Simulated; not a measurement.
# Si2H7OF: geometry relaxation (part 1 of 2)

Si2H7OF, computed with RHF/6-31G*.

The input holds or restrains some coordinates. It belongs to a series of runs on one base structure; here: pulled along the bonds that form and break, towards end B.

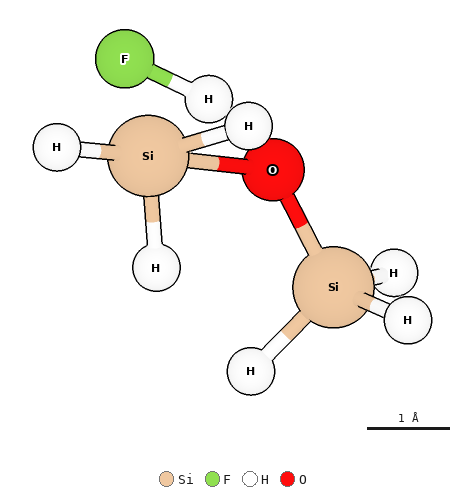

The input geometry (ball-and-stick view, seen at a tilt).

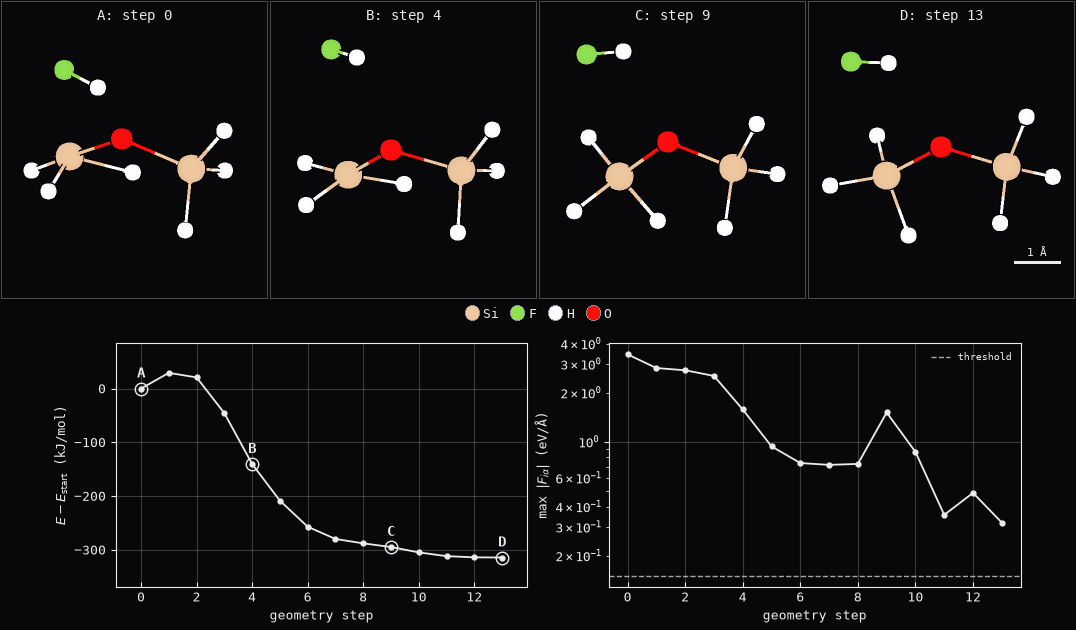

Frames of the restrained relaxation (ball-and-stick view, seen at a tilt) above the curves, on which the letters mark them (the first geometry is step 0 here and step 1 in the log).

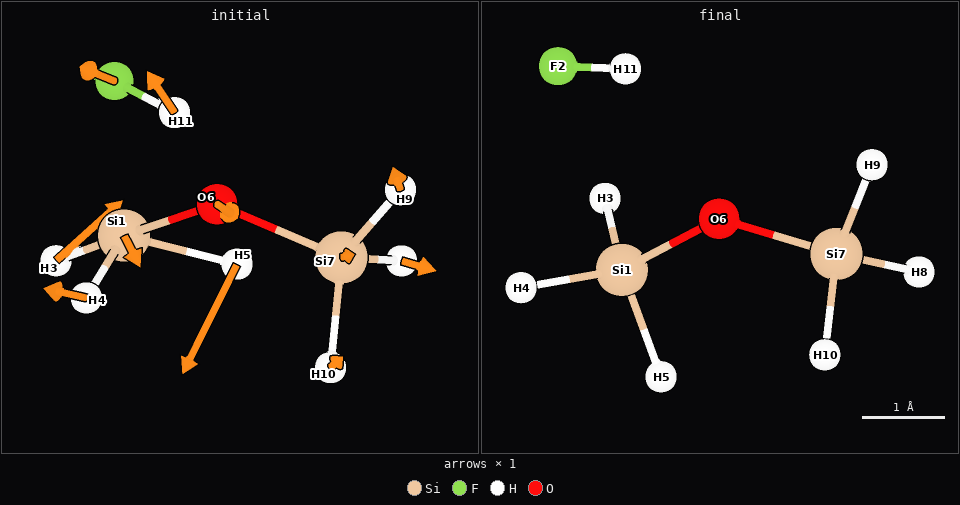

Before (left) and after (right) the restrained relaxation, at one scale (ball-and-stick view, seen at a tilt). The orange arrows give the displacements, at true length. Over 13 geometry steps the energy falls by 314.4 kJ/mol. Largest force component: 3.4 eV/Å at the start, 0.32 eV/Å at the end. H5 moves most after the best rigid fit: 1.55 Å. Largest moves by element: H 1.55 Å, F 0.82 Å, O 0.61 Å, Si 0.48 Å. Among the contacts that change: Si1–O6 1.980 → 1.669 Å, F2–H11 1.177 → 0.916 Å, O6–Si7 1.680 → 1.644 Å, Si1–H5 1.459 → 1.480 Å. New bonds form: F2–H11 (1.18 → 0.92 Å). Among the angles that change: H3–Si1–O6 178.9° → 109.9°, H4–Si1–O6 70.0° → 110.8°, H5–Si1–O6 70.0° → 107.2°. (Atoms are counted from 1 in the order of the input.)

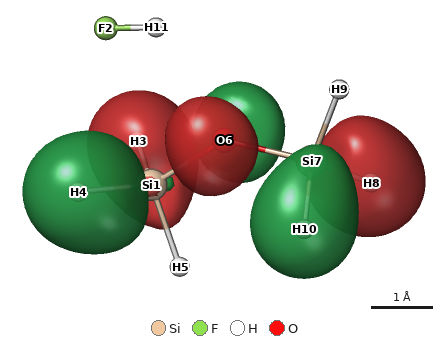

One frontier orbital at ±0.1 Å⁻³ᐟ² (green and red are the two phases), seen at a tilt. The HOMO, at −12.30 eV. It lies mainly on O6 (25 %), Si1 (15 %), Si7 (15 %), H4 (15 %) and H8 (10 %).

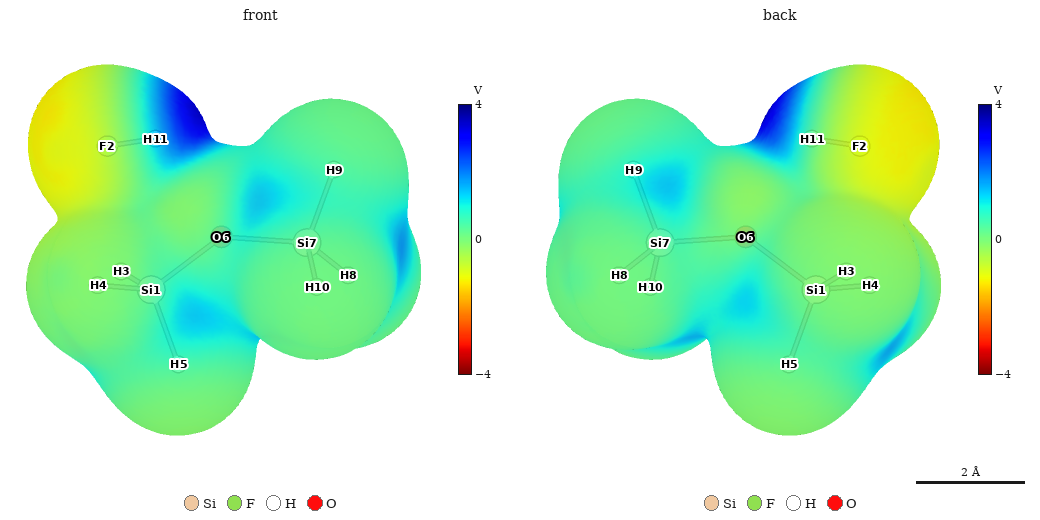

The electrostatic potential painted on the density surface at 0.002 e/bohr³, seen at a tilt and from behind; the colour scale runs from red (negative) to blue (positive).

These pictures come from the run below.

Input
```yaml
crystal:
  periodic: [false, false, false]
  atoms:
    - { symbol: Si, position_ang: [0.0, 0.0, 0.0] }
    - { symbol: F, position_ang: [0.0, 0.0, 1.94] }
    - { symbol: H, position_ang: [1.3768, 0.0, -0.4862] }
    - { symbol: H, position_ang: [-0.6877, 1.1914, -0.4862] }
    - { symbol: H, position_ang: [-0.6877, -1.1914, -0.4862] }
    - { symbol: O, position_ang: [-1.879, 0.0, 0.6243] }
    - { symbol: Si, position_ang: [-3.1189, -0.9102, -0.0514] }
    - { symbol: H, position_ang: [-2.618, -2.2382, -0.3935] }
    - { symbol: H, position_ang: [-4.211, -1.0354, 0.9095] }
    - { symbol: H, position_ang: [-3.6069, -0.249, -1.2582] }
    - { symbol: H, position_ang: [-1.1493, 0.0, 1.6846] }
basis:
  gaussian: { orbitals: "6-31G*" }
hamiltonian:
  xc: hf
relax:
  f_tol: 0.15
  max_steps: 25
  restrain:
    - { distance: [0, 5], at: 1.68, k: 30.0 }
    - { distance: [10, 1], at: 0.92, k: 30.0 }
    - { distance: [0, 1], at: 2.79, k: 30.0 }
    - { distance: [10, 5], at: 2.21, k: 30.0 }
output:
  orbitals: {}
```

Launched with:
```bash
dft run input.yaml --threads 1 --pin off --max-ram 2048MiB --backend cpu --events-out ev --progress --plain --runs-dir out
```

What the program printed
```
The last accepted step is kept in [file] (removed where the run ends without a failure and the disk answers)
Engine: dft, aarch64-unknown-linux-gnu
Functional definition: HF
  exchange = exact_x
  correlation = 0
859 factors; integrals over basis functions are off by at most 6.3e-4 eV
mean field evaluation 1: about -20572.6620 eV, gradient 3.8e1 eV
mean field evaluation 2: about -20572.7579 eV, gradient 3.8e1 eV
mean field evaluation 4: about -20575.7651 eV, gradient 3.2e0 eV
mean field evaluation 8: about -20575.8026 eV, gradient 2.2e-4 eV
mean field -20575.80259590 eV, -756.1467986192 hartree, gradient 2.0e-5 eV, S^2 0.000000; 0 other end points of the search recorded, 0 dependent functions left out
the calculation of the forces begins
reference -20575.80259590 eV, -756.1467986192 hartree; 26, 26 occupied and 56, 56 virtual orbitals, 859 factors
relax step   1: F+E_penalty+E_count = -20575.80259590 eV  Δ(F+E_penalty+E_count) = +0.000e0 eV  max|allowed force component| = 3.430e0 eV/Å  E_restraint = 25.95620082 eV  max|allowed force component, restraints' pulls added| = 2.309e1 eV/Å  Δτ_max = 0.0000 Å  (32 SCF iters, accepted)
  distance Si 0 - O 5 = 1.9800 Å
  distance H 10 - F 1 = 1.1773 Å
  distance Si 0 - F 1 = 1.9400 Å
  distance H 10 - O 5 = 1.2871 Å
these checks for a lower state are left out or cut short: starts, cluster_reference, orbital_swaps, neighbouring_geometries, increment
859 factors; integrals over basis functions are off by at most 6.5e-4 eV
mean field evaluation 16: about -20575.4992 eV, gradient 2.9e-3 eV
mean field -20575.49923453 eV, -756.1356502947 hartree, gradient 1.9e-5 eV, S^2 0.000000; 0 other end points of the search recorded, 0 dependent functions left out
[... from here on the field's lines of each further geometry are left out, up to the last ...]
relax step   2: F+E_penalty+E_count = -20575.49923453 eV  Δ(F+E_penalty+E_count) = +3.034e-1 eV  max|allowed force component| = 2.829e0 eV/Å  E_restraint = 11.58264281 eV  max|allowed force component, restraints' pulls added| = 1.702e1 eV/Å  Δτ_max = 0.1948 Å  (31 SCF iters, accepted)
relax step   3: F+E_penalty+E_count = -20575.58737103 eV  Δ(F+E_penalty+E_count) = -8.814e-2 eV  max|allowed force component| = 2.741e0 eV/Å  E_restraint = 3.34623625 eV  max|allowed force component, restraints' pulls added| = 9.118e0 eV/Å  Δτ_max = 0.1948 Å  (30 SCF iters, accepted)
relax step   4: F+E_penalty+E_count = -20576.27687041 eV  Δ(F+E_penalty+E_count) = -6.895e-1 eV  max|allowed force component| = 2.531e0 eV/Å  E_restraint = 0.22221351 eV  max|allowed force component, restraints' pulls added| = 2.255e0 eV/Å  Δτ_max = 0.1946 Å  (31 SCF iters, accepted)
relax step   5: F+E_penalty+E_count = -20577.25787902 eV  Δ(F+E_penalty+E_count) = -9.810e-1 eV  max|allowed force component| = 1.575e0 eV/Å  E_restraint = 0.01208283 eV  max|allowed force component, restraints' pulls added| = 1.201e0 eV/Å  Δτ_max = 0.1949 Å  (31 SCF iters, accepted)
relax step   6: F+E_penalty+E_count = -20577.96502988 eV  Δ(F+E_penalty+E_count) = -7.072e-1 eV  max|allowed force component| = 9.354e-1 eV/Å  E_restraint = 0.00284565 eV  max|allowed force component, restraints' pulls added| = 9.354e-1 eV/Å  Δτ_max = 0.1951 Å  (30 SCF iters, accepted)
relax step   7: F+E_penalty+E_count = -20578.46682118 eV  Δ(F+E_penalty+E_count) = -5.018e-1 eV  max|allowed force component| = 7.395e-1 eV/Å  E_restraint = 0.00543388 eV  max|allowed force component, restraints' pulls added| = 6.388e-1 eV/Å  Δτ_max = 0.1989 Å  (29 SCF iters, accepted)
relax step   8: F+E_penalty+E_count = -20578.70328105 eV  Δ(F+E_penalty+E_count) = -2.365e-1 eV  max|allowed force component| = 7.206e-1 eV/Å  E_restraint = 0.01055153 eV  max|allowed force component, restraints' pulls added| = 5.043e-1 eV/Å  Δτ_max = 0.1946 Å  (29 SCF iters, accepted)
relax step   9: F+E_penalty+E_count = -20578.78819281 eV  Δ(F+E_penalty+E_count) = -8.491e-2 eV  max|allowed force component| = 7.305e-1 eV/Å  E_restraint = 0.01225223 eV  max|allowed force component, restraints' pulls added| = 4.788e-1 eV/Å  Δτ_max = 0.2000 Å  (29 SCF iters, accepted)
relax step  10: F+E_penalty+E_count = -20578.85805079 eV  Δ(F+E_penalty+E_count) = -6.986e-2 eV  max|allowed force component| = 1.510e0 eV/Å  E_restraint = 0.03113105 eV  max|allowed force component, restraints' pulls added| = 2.256e0 eV/Å  Δτ_max = 0.1966 Å  (30 SCF iters, accepted)
relax step  11: F+E_penalty+E_count = -20578.96228427 eV  Δ(F+E_penalty+E_count) = -1.042e-1 eV  max|allowed force component| = 8.654e-1 eV/Å  E_restraint = 0.00958867 eV  max|allowed force component, restraints' pulls added| = 1.203e0 eV/Å  Δτ_max = 0.1998 Å  (28 SCF iters, accepted)
relax step  12: F+E_penalty+E_count = -20579.03440670 eV  Δ(F+E_penalty+E_count) = -7.212e-2 eV  max|allowed force component| = 3.555e-1 eV/Å  E_restraint = 0.00339567 eV  max|allowed force component, restraints' pulls added| = 4.075e-1 eV/Å  Δτ_max = 0.2000 Å  (29 SCF iters, accepted)
relax step  13: F+E_penalty+E_count = -20579.05736117 eV  Δ(F+E_penalty+E_count) = -2.295e-2 eV  max|allowed force component| = 4.852e-1 eV/Å  E_restraint = 0.00356738 eV  max|allowed force component, restraints' pulls added| = 1.804e-1 eV/Å  Δτ_max = 0.2000 Å  (29 SCF iters, accepted)
the calculation of the forces begins
reference -20579.06123724 eV, -756.2665514798 hartree; 26, 26 occupied and 56, 56 virtual orbitals, 859 factors
relax step  14: F+E_penalty+E_count = -20579.06123724 eV  Δ(F+E_penalty+E_count) = -3.876e-3 eV  max|allowed force component| = 3.190e-1 eV/Å  E_restraint = 0.00382399 eV  max|allowed force component, restraints' pulls added| = 1.104e-1 eV/Å  Δτ_max = 0.0710 Å  (29 SCF iters, accepted)
  distance Si 0 - O 5 = 1.6688 Å
  distance H 10 - F 1 = 0.9164 Å
  distance Si 0 - F 1 = 2.7997 Å
  distance H 10 - O 5 = 2.2054 Å
859 factors; integrals over basis functions are off by at most 6.9e-4 eV
mean field -20579.06123724 eV, -756.2665514798 hartree, gradient 2.3e-5 eV, S^2 0.000000; 1 other end points of the search recorded, 0 dependent functions left out
the calculation of the forces begins
reference -20579.06123724 eV, -756.2665514798 hartree; 26, 26 occupied and 56, 56 virtual orbitals, 859 factors
Total energy: -20579.06123724 eV, -756.2665514798 hartree
Atom 0 at    -0.238674    -0.096563    -0.426312 Å, force    -0.319008    -0.207273    -0.073244 eV/Å
Atom 1 at    -0.177243     0.756752     2.239463 Å, force    -0.103590     0.046182     0.297133 eV/Å
Atom 2 at     0.874793    -0.792229     0.225239 Å, force     0.013499     0.004255    -0.017406 eV/Å
Atom 3 at    -0.041490     1.356141    -0.456331 Å, force    -0.008064    -0.001550    -0.003454 eV/Å
Atom 4 at    -0.337157    -0.579378    -1.821988 Å, force    -0.000989     0.009544     0.009744 eV/Å
Atom 5 at    -1.673741    -0.483572     0.332345 Å, force     0.246162     0.128306    -0.073579 eV/Å
Atom 6 at    -3.156542    -1.103048    -0.015415 Å, force     0.110440     0.017140    -0.035700 eV/Å
Atom 7 at    -3.041640    -2.502452    -0.463672 Å, force    -0.005828    -0.002954     0.013215 eV/Å
Atom 8 at    -3.969977    -1.044403     1.209329 Å, force    -0.008003     0.001167     0.016117 eV/Å
Atom 9 at    -3.810085    -0.318433    -1.078429 Å, force    -0.011105     0.008128     0.007074 eV/Å
Atom 10 at    -1.009944     0.374387     2.252472 Å, force     0.086486    -0.002946    -0.139899 eV/Å
Dipole moment:    -0.309203    -0.151578    -0.080214 e Å
```

The run behind this (11 atoms in its input) needed 22 s (wall time) on one thread of Arm Neoverse V2, with a peak memory of 0.15 GiB. The host was shared, and the program was a development build.
